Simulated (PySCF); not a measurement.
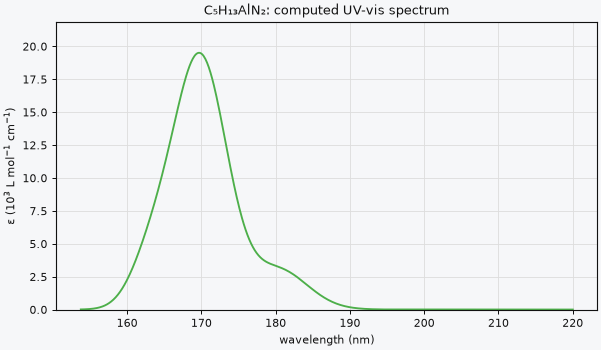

Computed absorption of C₅H₁₃AlN₂, SMILES C[N+](C)([AlH3-])CCC#N, singlet. Vertical TDDFT excitations, PBE0/def2-SVPD (IEF-PCM chloroform) in PySCF, at a PBE0-D3(BJ)/def2-SVP geometry (no frequency check). The lowest 6 singlet states are shown; each is broadened by a Gaussian of 1/e half-width 0.20 eV.

### Where is the lowest singlet, and is it bright?

S1 lies at 6.84 eV (181 nm) with f = 0.015, mainly HOMO → LUMO (61 %) (S2 lies within 0.06 eV, too close to order); it is weak.

### Does any vertical transition fall in the visible?

No singlet lies below 3.1 eV (beyond 400 nm), so at this level no vertical transition falls in the visible.

### List the transitions behind the spectrum.

```csv
state,E (eV),λ (nm),f,main character
S1,6.84,181,0.015,HOMO → LUMO (61 %)
S2,6.89,180,0.022,HOMO−1 → LUMO (61 %)
S3,7.24,171,0.091,HOMO → LUMO+1 (55 %)
S4,7.31,170,0.115,HOMO−1 → LUMO+1 (52 %)
S5,7.38,168,0.037,HOMO → LUMO+2 (53 %)
S6,7.56,164,0.061,HOMO−1 → LUMO+2 (52 %)
```

Caveats: one conformer of a flexible molecule; core orbitals are frozen in the response.

Run time: the TDDFT PBE0/def2-SVPD run behind this (21 atoms in its input) took 2 min (wall time) on one thread of Arm Neoverse N1, with a peak memory of 1.2 GiB. The host was shared with other jobs.
